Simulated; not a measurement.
# Sn2O3: a trial structure relaxed, part 2 of 2

Where does this trial cell of Sn2O3 go when cell and atoms are let free?

DFT PBE, scalar-relativistic, plane waves, PAW. The steps go on from the part before.

## Step 4: Coarse relaxation, continued

The end of the coarse run is made exact in the group found at a tolerance of 0.06 Å and reduced to its primitive cell.

File input.yaml:

```yaml
crystal:
  lattice:
    - [8.3894341004, 0.0, 0.0]
    - [0.0, 8.3894341004, 0.0]
    - [0.0, 0.0, 3.7308015816]
  atoms:
    - { symbol: Sn, position: [0.3275874355, 0.0, 0.5] }
    - { symbol: Sn, position: [0.6724125645, 0.0, 0.5] }
    - { symbol: Sn, position: [0.0, 0.3275874355, 0.5] }
    - { symbol: Sn, position: [0.0, 0.6724125645, 0.5] }
    - { symbol: O, position: [0.8047103271, 0.8047103271, 0.5] }
    - { symbol: O, position: [0.1952896729, 0.1952896729, 0.5] }
    - { symbol: O, position: [0.1952896729, 0.8047103271, 0.5] }
    - { symbol: O, position: [0.8047103271, 0.1952896729, 0.5] }
    - { symbol: O, position: [0.0, 0.5, 0.0] }
    - { symbol: O, position: [0.5, 0.0, 0.0] }
basis:
  ecutwfc: 420
kpoints:
  mp_grid: { grid: [2, 2, 6] }
hamiltonian:
  xc: pbe
scf:
  occupations: { method: gaussian, width: 0.1 }
  lower_state_search: "off"
output:
  forces: true
  stress: true
  eigenvalues: true
relax:
  adjacent_minimum: "off"
  f_tol: 0.04
  max_steps: 70
  cell: { stress_tol: 0.4 }
```

The run is started by

```sh
> dft run input.yaml --threads 1 --pin off --max-ram 2560MiB --backend cpu --events-out ev --progress --plain --runs-dir out
```

The log of the run, cut to the lines that bear on the results:

```text
[...]
relax step   2: F+E_penalty+E_count = -27495.75007366 eV  Δ(F+E_penalty+E_count) = -3.216e-9 eV  max|allowed force component| = 3.426e-2 eV/Å  Δτ_max = 0.0000 Å  P = +0.100 GPa  Ω = 262.584 Å³  stress off target by 2.93e-1 GPa  SCF on the basis re-selected at this cell (its energy is not [...]
SCF converged after 3 iterations
Free energy (F): -27495.750074 eV
[...]
E sigma→0 (E₀):  -27495.744507 eV
[...]
    - { symbol: Sn, position: [0.6724125645000001, 0.0, 0.5] }
    - { symbol: Sn, position: [0.0, 0.3275874355000001, 0.5] }
    - { symbol: Sn, position: [0.0, 0.6724125645000001, 0.5] }
    - { symbol: O, position: [0.8047103271, 0.8047103271, 0.5] }
    - { symbol: O, position: [0.1952896729, 0.1952896729, 0.5] }
    - { symbol: O, position: [0.1952896729, 0.8047103271, 0.5] }
    - { symbol: O, position: [0.8047103271, 0.1952896729, 0.5] }
    - { symbol: O, position: [0.0, 0.5, 0.0] }
    - { symbol: O, position: [0.5, 0.0, 0.0] }
```

Wall time 24 s (1 thread of Arm Neoverse V1, shared host); peak memory 0.5 GiB.

## Step 5: Final relaxation

The end of the coarse run is made exact in the group found at a tolerance of 0.06 Å and reduced to its primitive cell.

input.yaml: that of step 4 with these lines changed.

```diff
@@ -19,3 +19,3 @@
 kpoints:
-  mp_grid: { grid: [2, 2, 6] }
+  mp_grid: { grid: [6, 6, 10] }
 hamiltonian:
@@ -24,3 +24,2 @@
   occupations: { method: gaussian, width: 0.1 }
-  lower_state_search: "off"
 output:
@@ -31,4 +30,4 @@
   adjacent_minimum: "off"
-  f_tol: 0.04
-  max_steps: 70
-  cell: { stress_tol: 0.4 }
+  f_tol: 0.01
+  max_steps: 80
+  cell: { stress_tol: 0.05 }
```

The run is started by

```sh
> dft run input.yaml --threads 1 --pin off --max-ram 2560MiB --backend cpu --events-out ev --progress --plain --runs-dir out
```

The log of the run:

```text
Warning: RAYON_NUM_THREADS=1 ignored (pool sized by the plan → 1); use --threads N
Engine: dft, aarch64-unknown-linux-gnu
Pseudopotentials: kind: paw
Pseudopotential: Sn, paw, valence charge 14, recommended cutoff 420 eV (normal), Sn.paw
Pseudopotential: O, paw, valence charge 6, recommended cutoff 420 eV (normal), O.paw
Functional definition: PBE
  parameter kappa = 0.804
  parameter beta = 0.06672455060314922
  exchange = pbe_x(kappa = kappa, mu = beta*pi^2/3)
  correlation = pbe_c(beta = beta)
Crystal: 10 atoms, lattice volume = 262.584 Å³
Basis set: ecut = 420 eV, 5113 PW (Γ), exchange–correlation on 120×120×50 points (8 copies of the dense FFT grid, shifted against one another)
Bands: 56, of which v1, the nominal top of the filled ones, is band 46 counted from 1 (45 counted from 0)
Symmetry: 16 space group operations
Space group: P4/mmm (ITA 123), of the structure as read, at distance tolerance 6.4e-5 Å
k-points: 60 of 360
Non-local potential: Sn, projectors of the file, l = 0: 2, l = 1: 2, l = 2: 2, l = 3: 2
Non-local potential: O, projectors of the file, l = 0: 2, l = 1: 2, l = 2: 1
PAW form: soft (Blöchl's): semilocal exchange-correlation on the pseudo side does not see the compensation charge
PAW one-centre angular grid: Sn, 590 points (default); XC on 64 Gauss nodes
PAW one-centre angular grid: O, 110 points (default); XC on 64 Gauss nodes
Initial density: superposition of atomic densities (neutral atoms: chi_scale 0, normalization atom), corrected by the library's trained network
Initial wavefunctions: pseudopotential atomic-orbital guess
Functional: x = pbe(κ = 0.804, μ = 0.2195149727645171), c = pbe(β = 0.06672455060314922)
SCF iter   1: F=—  HF=-27495.794930 eV  |F-HF|=—  |Δ(HF+E_count)|=         —  Δρ=8.57e-3  dr2=2.17e-1  ethr=1.77e-3  ⟨swp⟩=6.2  Hψ=13808  notcnv=0  defer=14
preconditioner: auto → LDOS  [metal: Δε(μ)=0.011 eV  Ē_g=17.132 eV  σ=0.100 eV  W_gap=0.06  n_scr=54 (ndim 8)  ℏωp=22.0 eV  f_vac=0.342  D(μ)=2.89/eV (n_scr^D=8)  β→1.0]
SCF iter   2: F=—  HF=-27495.781051 eV  |F-HF|=—  |Δ(HF+E_count)|=   1.39e-2  Δρ=3.76e-3  dr2=5.06e-2  ethr=2.36e-4  ⟨swp⟩=3.0  Hψ=7396  notcnv=0  defer=181
SCF iter   3: F=—  HF=-27495.773335 eV  |F-HF|=—  |Δ(HF+E_count)|=   7.72e-3  Δρ=1.51e-3  dr2=1.01e-2  ethr=5.50e-5  ⟨swp⟩=2.0  Hψ=6360  notcnv=0  defer=181
SCF iter   4: F=—  HF=-27495.770255 eV  |F-HF|=—  |Δ(HF+E_count)|=   3.08e-3  Δρ=2.68e-4  dr2=3.35e-4  ethr=1.10e-5  ⟨swp⟩=2.0  Hψ=5946  notcnv=0  defer=181
SCF iter   5: F=—  HF=-27495.770251 eV  |F-HF|=—  |Δ(HF+E_count)|=   4.63e-6  Δρ=6.47e-5  dr2=8.54e-6  ethr=3.64e-7  ⟨swp⟩=2.0  Hψ=5947  notcnv=0  defer=181
SCF iter   6: F=—  HF=-27495.770076 eV  |F-HF|=—  |Δ(HF+E_count)|=   1.75e-4  Δρ=1.36e-5  dr2=3.74e-7  ethr=9.29e-9  ⟨swp⟩=2.0  Hψ=4567  notcnv=0  defer=181
SCF iter   7: F=-27495.770076 eV  HF=-27495.770076 eV  |F-HF|=2.42e-9  |Δ(HF+E_count)|=   1.53e-7  Δρ=3.01e-6  dr2=1.56e-8  ethr=1.09e-10  ⟨swp⟩=12.9  Hψ=16798  notcnv=0
SCF 1 converged in 7 iterations: F = -27495.770076 eV  dr2 = 1.56e-8
relax step   1: F+E_penalty+E_count = -27495.77007617 eV  Δ(F+E_penalty+E_count) = +0.000e0 eV  max|allowed force component| = 4.655e-2 eV/Å  Δτ_max = 0.0000 Å  P = +0.321 GPa  Ω = 262.584 Å³  (7 SCF iters, dr2 threshold 1.00e-7 eV, accepted)
Crystal: 10 atoms, lattice volume = 263.969 Å³
Basis set: ecut = 420 eV, 5133 PW (Γ), exchange–correlation on 120×120×50 points (8 copies of the dense FFT grid, shifted against one another)
Initial density: handed on by an earlier stage of this run
Initial wavefunctions: those handed on with the density
iter 1 solved again at ethr=3.96e-5 eV; its pass at ethr=3.10e-3 eV (dr2=3.65e-2 eV) is discarded
SCF iter   1: F=—  HF=-27495.790023 eV  |F-HF|=—  |Δ(HF+E_count)|=         —  Δρ=3.29e-3  dr2=3.69e-2  ethr=3.96e-5  ⟨swp⟩=1.9  Hψ=17552  notcnv=0
preconditioner: auto → LDOS  [metal: Δε(μ)=0.082 eV  Ē_g=17.096 eV  σ=0.100 eV  W_gap=0.42  n_scr=54 (ndim 8)  ℏωp=21.9 eV  f_vac=0.341  D(μ)=2.64/eV (n_scr^D=8)  β→1.0]
SCF iter   2: F=—  HF=-27495.793744 eV  |F-HF|=—  |Δ(HF+E_count)|=   3.72e-3  Δρ=3.05e-3  dr2=3.96e-2  ethr=3.96e-5  ⟨swp⟩=2.8  Hψ=7036  notcnv=0
SCF iter   3: F=—  HF=-27495.780557 eV  |F-HF|=—  |Δ(HF+E_count)|=   1.32e-2  Δρ=3.89e-4  dr2=2.79e-4  ethr=3.96e-5  ⟨swp⟩=2.0  Hψ=6563  notcnv=0  defer=2
SCF iter   4: F=—  HF=-27495.780533 eV  |F-HF|=—  |Δ(HF+E_count)|=   2.32e-5  Δρ=1.15e-4  dr2=2.86e-5  ethr=3.03e-7  ⟨swp⟩=2.2  Hψ=6171  notcnv=0  defer=2
SCF iter   5: F=-27495.780537 eV  HF=-27495.780537 eV  |F-HF|=1.20e-7  |Δ(HF+E_count)|=   3.39e-6  Δρ=2.12e-5  dr2=6.65e-7  ethr=1.09e-9  ⟨swp⟩=7.8  Hψ=18671  notcnv=0
SCF 2 converged in 5 iterations: F = -27495.780537 eV  dr2 = 6.65e-7
relax step   2: F+E_penalty+E_count = -27495.78053665 eV  Δ(F+E_penalty+E_count) = -1.046e-2 eV  max|allowed force component| = 1.371e-1 eV/Å  Δτ_max = 0.0230 Å  P = +0.056 GPa  Ω = 263.969 Å³  energy of the carried Pulay correction = -2.854e-3 eV  (5 SCF iters, dr2 threshold 1.00e-6 eV, accepted)
Crystal: 10 atoms, lattice volume = 263.273 Å³
Basis set: ecut = 420 eV, 5125 PW (Γ), exchange–correlation on 120×120×50 points (8 copies of the dense FFT grid, shifted against one another)
iter 1 solved again at ethr=6.68e-7 eV; its pass at ethr=3.10e-3 eV (dr2=6.14e-4 eV) is discarded
SCF iter   1: F=—  HF=-27495.783929 eV  |F-HF|=—  |Δ(HF+E_count)|=         —  Δρ=7.11e-4  dr2=6.25e-4  ethr=6.68e-7  ⟨swp⟩=3.0  Hψ=15443  notcnv=0
preconditioner: auto → LDOS  [metal: Δε(μ)=0.065 eV  Ē_g=17.090 eV  σ=0.100 eV  W_gap=0.34  n_scr=54 (ndim 8)  ℏωp=22.0 eV  f_vac=0.340  D(μ)=2.71/eV (n_scr^D=8)  β→1.0]
SCF iter   2: F=—  HF=-27495.783887 eV  |F-HF|=—  |Δ(HF+E_count)|=   4.17e-5  Δρ=2.56e-4  dr2=1.00e-4  ethr=6.68e-7  ⟨swp⟩=2.0  Hψ=6125  notcnv=0
SCF iter   3: F=—  HF=-27495.783855 eV  |F-HF|=—  |Δ(HF+E_count)|=   3.20e-5  Δρ=5.00e-5  dr2=6.04e-6  ethr=1.09e-7  ⟨swp⟩=2.0  Hψ=6126  notcnv=0
SCF iter   4: F=-27495.783854 eV  HF=-27495.783854 eV  |F-HF|=2.78e-7  |Δ(HF+E_count)|=   1.12e-6  Δρ=1.29e-5  dr2=4.01e-7  ethr=1.09e-9  ⟨swp⟩=8.7  Hψ=16553  notcnv=0
SCF 3 converged in 4 iterations: F = -27495.783854 eV  dr2 = 4.01e-7
relax step   3: F+E_penalty+E_count = -27495.78385383 eV  Δ(F+E_penalty+E_count) = -3.317e-3 eV  max|allowed force component| = 1.132e-2 eV/Å  Δτ_max = 0.0044 Å  P = +0.055 GPa  Ω = 263.273 Å³  energy of the carried Pulay correction = -1.422e-3 eV  (4 SCF iters, dr2 threshold 1.00e-6 eV, accepted)
[... 9 lines left out ...]
relax step   4: F+E_penalty+E_count = -27495.78378344 eV  Δ(F+E_penalty+E_count) = +7.039e-5 eV  max|allowed force component| = 5.381e-3 eV/Å  Δτ_max = 0.0026 Å  P = +0.013 GPa  Ω = 263.374 Å³  energy of the carried Pulay correction = -1.630e-3 eV  (5 SCF iters, dr2 threshold 8.81e-9 eV, accepted)
[... 10 lines left out ...]
relax step   5: F+E_penalty+E_count = -27495.78634192 eV  Δ(F+E_penalty+E_count) = -2.558e-3 eV  max|allowed force component| = 5.160e-3 eV/Å  Δτ_max = 0.0000 Å  P = +0.025 GPa  Ω = 263.374 Å³  stress off target by 5.37e-2 GPa  SCF on the basis re-selected at this cell (its energy is not comparable with the rows above)  (6 SCF iters)
[... 10 lines left out ...]
relax step   6: F+E_penalty+E_count = -27495.78654654 eV  Δ(F+E_penalty+E_count) = -2.046e-4 eV  max|allowed force component| = 1.294e-3 eV/Å  Δτ_max = 0.0015 Å  P = +0.002 GPa  Ω = 263.359 Å³  energy of the carried Pulay correction = +6.957e-5 eV  (5 SCF iters, dr2 threshold 7.22e-9 eV, accepted)
iter 1 solved again at ethr=1.15e-7 eV; its pass at ethr=3.10e-3 eV (dr2=1.05e-4 eV) is discarded
SCF iter   1: F=—  HF=-27495.786608 eV  |F-HF|=—  |Δ(HF+E_count)|=         —  Δρ=1.04e-5  dr2=3.46e-8  ethr=1.15e-7  ⟨swp⟩=3.7  Hψ=23650  notcnv=0
eigensolver tolerance schedule: the retry pair's looser diagonalisation over-reported the residual by 3041.77 of it (diagonalisation noise at 0.13 of the residual, at the tolerance the schedule requests for it); recorded, not acted on — ethr = c·dr2/N_el stays at c = 1.0e-1
preconditioner: auto → LDOS  [metal: Δε(μ)=0.079 eV  Ē_g=17.085 eV  σ=0.100 eV  W_gap=0.41  n_scr=54 (ndim 8)  ℏωp=21.9 eV  f_vac=0.341  D(μ)=2.68/eV (n_scr^D=8)  β→1.0]
SCF iter   2: F=—  HF=-27495.786486 eV  |F-HF|=—  |Δ(HF+E_count)|=   1.23e-4  Δρ=3.20e-6  dr2=1.85e-8  ethr=3.76e-11  ⟨swp⟩=3.8  Hψ=8254  notcnv=0
SCF iter   3: F=—  HF=-27495.786486 eV  |F-HF|=—  |Δ(HF+E_count)|=  7.35e-10  Δρ=9.14e-7  dr2=1.38e-9  ethr=2.01e-11  ⟨swp⟩=2.0  Hψ=4801  notcnv=0
SCF iter   4: F=—  HF=-27495.786486 eV  |F-HF|=—  |Δ(HF+E_count)|=   2.43e-9  Δρ=2.82e-7  dr2=2.70e-10  ethr=1.50e-12  ⟨swp⟩=2.0  Hψ=6138  notcnv=0
SCF iter   5: F=-27495.786486 eV  HF=-27495.786486 eV  |F-HF|=4.37e-11  |Δ(HF+E_count)|=  3.20e-10  Δρ=5.29e-8  dr2=4.67e-12  ethr=1.00e-12  ⟨swp⟩=7.7  Hψ=14980  notcnv=0
SCF 7 converged in 5 iterations: F = -27495.786486 eV  dr2 = 4.67e-12
relax step   7: F+E_penalty+E_count = -27495.78648556 eV  Δ(F+E_penalty+E_count) = +6.098e-5 eV  max|allowed force component| = 1.355e-3 eV/Å  Δτ_max = 0.0000 Å  P = +0.002 GPa  Ω = 263.359 Å³  stress off target by 7.54e-3 GPa  SCF on the basis re-selected at this cell (its energy is not comparable with the rows above)  (5 SCF iters)
basis re-selected at this cell: Δ(F+E_penalty+E_count) = +6.098e-5 eV, ΔP = -0.000 GPa vs the last step (what re-selecting the basis moved, of the pressure what is left beyond the Pulay correction that the steps carried, after the strain that the cell walked since its last selection, with what the two solves' SCF thresholds leave and, on support functions, any second-order correction that the steps lacked; it is no measure of the basis error at this ecutwfc). This SCF's stress stands 7.54e-3 GPa from its target on what of the cell is left free (relax.cell.stress_tol is 5.00e-2 GPa) and its largest allowed force component is 1.36e-3 eV/Å (relax.f_tol is 1.00e-2 eV/Å): within both
SCF converged after 5 iterations
Free energy (F): -27495.786486 eV
Harris-Foulkes:  -27495.786486 eV  (|F-HF|=4.37e-11)
Internal energy: -27495.773100 eV  (E = F + TS)
E sigma→0 (E₀):  -27495.779793 eV
Entropy (-TS):   -0.013386 eV (-1.339 meV/atom)
Fermi energy:    3.415739 eV
--- Per-component energies (eV) ---
  E_band       = -947.176913
  E_kinetic    = 1784.978519
  E_local      = -11341.774534  (includes V_loc(G=0)·N_el)
  E_nonlocal   = 163.175055
  E_hartree    = 5517.883407
  E_xc         = -1964.469017
  E_vxc        = -938.125767  (∫ρ·V_xc dr)
  E_paw        = -17503.625778  (= ΣΔE_a)
  E_vpaw       = -1651.211026  (= ΣTr[D̂ρ^β])
  E_aug_tail   = 0.014182  (compensation charges beyond the density's cutoff)
  E_ewald      = -4151.954934
  E_smearing   = -0.013386  (= −TS)
  E_closure    = -0.000000  (closes the sum)
  Σ components = -27495.786486   (vs F -27495.786486, Δ=0.00e0)
--- Forces (eV/Å), atoms counted from 1 ---
  atom   1  Sn    -0.00135544     0.00000000     0.00000000
  atom   2  Sn     0.00135544     0.00000000    -0.00000000
  atom   3  Sn    -0.00000000    -0.00135544     0.00000000
  atom   4  Sn     0.00000000     0.00135544    -0.00000000
  atom   5  O     -0.00027906    -0.00027906     0.00000000
  atom   6  O      0.00027906     0.00027906    -0.00000000
  atom   7  O      0.00027906    -0.00027906     0.00000000
  atom   8  O     -0.00027906     0.00027906     0.00000000
  atom   9  O     -0.00000000     0.00000000     0.00000000
  atom  10  O      0.00000000    -0.00000000     0.00000000
  max |Σ_I F_I| component: 1.73e-17 eV/Å
--- Stress (GPa, compression-positive) ---
        0.006873       0.000000      -0.000000
        0.000000       0.006873       0.000000
       -0.000000       0.000000      -0.007544
  P = ⅓ Tr σ = 0.0021 GPa (0.021 kbar)
--- Band table (eV; the first three rows and the last of 60) ---
  k-point 0: bands = ["-18.8650", "-18.8375", "-18.8375", "-18.8018", "-18.5939", "-18.5129", "-18.5129", "-18.4931", "-18.4641", "-18.4628", "-18.4545", "-18.4180", "-18.3579", "-18.3579", "-18.3525", "-18.3460", "-18.3460", "-18.3367", "-18.2446", "-18.2446", "-15.5211", "-15.1359", "-14.4385", "-14.4385", "-14.4226", "-13.9795", "-5.2554", "-4.6685", "-4.6685", "-1.8974", "-1.4099", "-1.3553", "-1.2679", "-1.2679", "-1.2069", "-0.4393", "0.1613", "0.1613", "0.6474", "0.6474", "0.7701", "0.7801", "0.7801", "0.9454", "1.0898", "1.4335", "4.2648", "4.2648", "5.6009", "7.3135", "7.9001", "7.9001", "7.9404", "7.9415", "8.8009", "8.8009"]
  k-point 1: bands = ["-18.8644", "-18.8358", "-18.8358", "-18.7959", "-18.5906", "-18.5086", "-18.5086", "-18.4985", "-18.4831", "-18.4737", "-18.4432", "-18.4178", "-18.3601", "-18.3601", "-18.3542", "-18.3483", "-18.3483", "-18.3383", "-18.2437", "-18.2437", "-15.4706", "-15.0948", "-14.4304", "-14.4304", "-14.4253", "-13.9751", "-5.3231", "-4.6054", "-4.6054", "-2.3448", "-1.8864", "-1.4548", "-1.2864", "-1.2864", "-0.7736", "-0.2242", "0.1700", "0.1700", "0.6250", "0.6250", "0.7494", "0.7494", "0.8683", "0.9470", "1.0298", "1.8284", "4.2013", "4.2013", "5.7919", "7.1908", "7.8096", "7.8096", "8.0378", "8.0837", "8.2319", "8.2319"]
  k-point 2: bands = ["-18.8628", "-18.8313", "-18.8313", "-18.7796", "-18.5886", "-18.5309", "-18.5076", "-18.4973", "-18.4973", "-18.4800", "-18.4346", "-18.4175", "-18.3662", "-18.3662", "-18.3588", "-18.3542", "-18.3542", "-18.3424", "-18.2412", "-18.2412", "-15.3309", "-14.9854", "-14.4397", "-14.4088", "-14.4088", "-13.9635", "-5.5252", "-4.4234", "-4.4234", "-3.2731", "-1.8572", "-1.8519", "-1.3718", "-1.3718", "-0.6372", "-0.0665", "0.1956", "0.1956", "0.5422", "0.5422", "0.7215", "0.7215", "0.8457", "0.9855", "1.4421", "2.6389", "3.9692", "3.9692", "6.2730", "6.7532", "7.3663", "7.3663", "7.9027", "7.9027", "8.3291", "8.4815"]
  k-point 59: bands = ["-18.9183", "-18.7845", "-18.7845", "-18.7024", "-18.6442", "-18.6442", "-18.4917", "-18.4857", "-18.4857", "-18.4530", "-18.4316", "-18.4316", "-18.3843", "-18.3821", "-18.3731", "-18.3647", "-18.3619", "-18.3619", "-18.2458", "-18.2212", "-14.7261", "-14.6873", "-14.6873", "-14.3484", "-14.3484", "-13.9655", "-5.4272", "-5.4272", "-4.7619", "-2.2436", "-2.2104", "-2.2104", "-1.9571", "-1.7357", "-0.2713", "-0.1583", "-0.1583", "0.1281", "0.3344", "0.3846", "0.7189", "0.7659", "0.7659", "0.9789", "1.3825", "4.3815", "4.3815", "4.9523", "5.1684", "5.1684", "6.5901", "6.6208", "7.2436", "8.1880", "8.4077", "8.4077"]
--- Relaxed structure (5 steps of the walk, 5 accepted, 2 SCFs on fresh bases) ---
  F+E_penalty+E_count = -27495.78648556 eV   max|allowed force component| = 1.355e-3 eV/Å   (the final SCF, on the basis selected at the relaxed cell)
  cell:  # Å, volume = 263.3590 Å³
    - [8.471966971707403, 0.0, 0.0]
    - [-6.30798520287422e-35, 8.471966971707403, 0.0]
    - [0.0, 0.0, 3.6692695129794566]
  atoms:
    - { symbol: Sn, position: [0.3252147019323548, -3.10162185294613e-20, 0.5] }
    - { symbol: Sn, position: [0.6747852980676451, -3.10162185294613e-20, 0.5] }
    - { symbol: Sn, position: [9.175631314965619e-20, 0.3252147019323548, 0.5] }
    - { symbol: Sn, position: [9.175631314965624e-20, 0.6747852980676451, 0.5] }
    - { symbol: O, position: [0.805533645281982, 0.805533645281982, 0.5] }
    - { symbol: O, position: [0.19446635471801782, 0.19446635471801782, 0.5] }
    - { symbol: O, position: [0.19446635471801782, 0.805533645281982, 0.5] }
    - { symbol: O, position: [0.805533645281982, 0.19446635471801782, 0.5] }
    - { symbol: O, position: [9.175631314965627e-20, 0.49999999999999994, 0.0] }
    - { symbol: O, position: [0.49999999999999994, -3.1016218529461295e-20, 0.0] }
```

Wall time 7.7 min (1 thread of Arm Neoverse V1, shared host); peak memory 0.84 GiB.

Relaxation path:

| step | E - E(step 1) (eV/cell) | largest force component (eV/Å) | pressure (GPa) | volume (Å³) |
| --- | --- | --- | --- | --- |
| 1 | 0.0000 | 0.0465 | 0.32 | 262.58 |
| 2 | -0.0105 | 0.1371 | 0.06 | 263.97 |
| 3 | -0.0138 | 0.0113 | 0.05 | 263.27 |
| 4 | -0.0137 | 0.0054 | 0.01 | 263.37 |
| 5 | -0.0163 | 0.0052 | 0.02 | 263.37 |
| 6 | -0.0165 | 0.0013 | 0.00 | 263.36 |
| 7 | -0.0164 | 0.0014 | 0.00 | 263.36 |

Step 1 is the start. Steps 5, 7 each repeat the geometry before them on a plane-wave basis chosen anew, so the energy can jump there without any move.

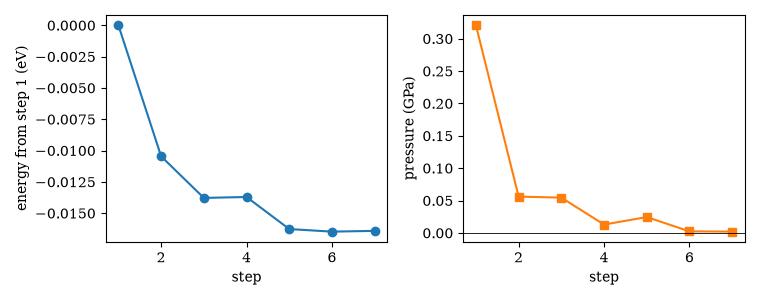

Energy and pressure along the relaxation.

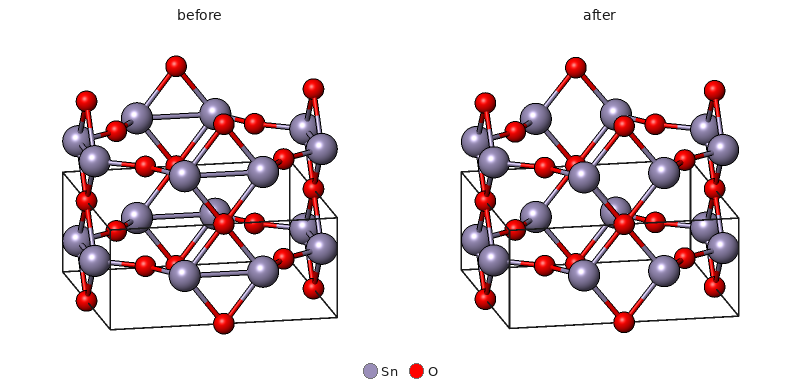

Before and after, at one scale.

|  | before | after | change |
| --- | --- | --- | --- |
| a (Å) | 8.389 | 8.472 | +1.0 % |
| b (Å) | 8.389 | 8.472 | +1.0 % |
| c (Å) | 3.731 | 3.669 | -1.6 % |
| volume (Å³/atom) | 26.26 | 26.34 | +0.3 % |
| shortest distance (Å) | 1.979 | 1.985 | +0.3 % |
| space group (0.01 Å) | P4/mmm | P4/mmm | same |

Forces and stress were held to the start's 16 operations: a distortion of lower symmetry was not tested.

## Step 6: Outcome

The summary covers parts 1 to 2. Changes of volume or cell count from the first structure of part 1.

| quantity | value |
| --- | --- |
| symmetry at the end (tolerance 0.05 Å) | space group P4/mmm (No. 123) |
| conventional cell | a = 8.472 Å, b = 8.472 Å, c = 3.669 Å, α = 90.00°, β = 90.00°, γ = 90.00° |
| volume | 26.34 Å³/atom |
| energy over the elements (uncorrected; H, N, O, F and Cl as molecules), grey Sn | -0.91 eV/atom |
| gap on the mesh | none (metal) |

What this shows: The space group P4/mmm (No. 123) is kept, and the volume per atom grows by 33.8 % from the first guess. A negative formation energy is needed for stability but isn't enough; other structures and compounds were not set against it here. No finished test with a distortion of lower symmetry is shown, so the end may be a saddle point. Where forces pass 15 eV/Å atoms stand far too close, the PAW spheres overlap strongly and those numbers are rough.
